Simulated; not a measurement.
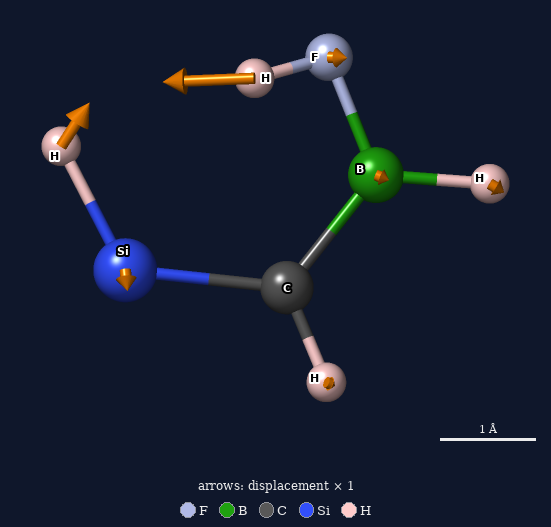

A relaxation of CH$_{4}$BFSi. The starting structure is drawn; orange arrows show the displacements, at their true length. The two geometries are superimposed by the best rigid fit.

Style: ball-and-stick. Shown face on.



Level of theory: RKS PBE-D4/def2-SVP.

Input
```yaml
crystal:
  periodic: [false, false, false]
  atoms:
    - {symbol: F, position_ang: [-0.919496, 1.736829, 0.568379]}
    - {symbol: B, position_ang: [-0.203585, 1.334304, -0.491974]}
    - {symbol: C, position_ang: [0.333278, -0.085416, -0.559211]}
    - {symbol: Si, position_ang: [0.057239, -1.222261, 0.689357]}
    - {symbol: H, position_ang: [-0.029760, 2.157056, -1.348937]}
    - {symbol: H, position_ang: [0.911506, -0.396117, -1.424482]}
    - {symbol: H, position_ang: [-0.713762, -0.911250, 1.909569]}
    - {symbol: H, position_ang: [-0.561472, 1.097633, 1.108146]}
basis:
  gaussian: {orbitals: def2-SVP}
hamiltonian: {xc: pbe, dispersion: d4}
relax: {f_tol: 0.03, max_steps: 250}
```

Command:
```bash
dft run in.yaml --threads 2 --pin off --events-out ev --progress --plain --max-ram 4352MiB
```

> What happened in the run?

H8 moves most after the best rigid fit: 0.99 Å. By element the largest moves are H 0.99 Å, Si 0.23 Å, F 0.21 Å, B 0.15 Å, C 0.07 Å. Among the contacts that change: H7–H8 2.168 → 0.796 Å, F1–H8 0.910 → 1.968 Å, B2–H8 1.657 → 2.602 Å, Si4–H7 1.477 → 2.031 Å. New bonds form: H7–H8 (2.17 → 0.80 Å). Bonds break: F1–H8 (0.91 → 1.97 Å), Si4–H7 (1.48 → 2.03 Å). Among the angles between lasting bonds that change: B2–C3–Si4 122.1° → 132.3°, Si4–C3–H6 118.5° → 111.9°, B2–C3–H6 119.4° → 115.8°. After 17 geometry steps the energy has fallen by 81.4 kcal/mol. The largest force component goes from 6.6 to 0.012 eV/Å. The run took 27 s on 2 threads of Arm Neoverse V2, with other jobs on the host.
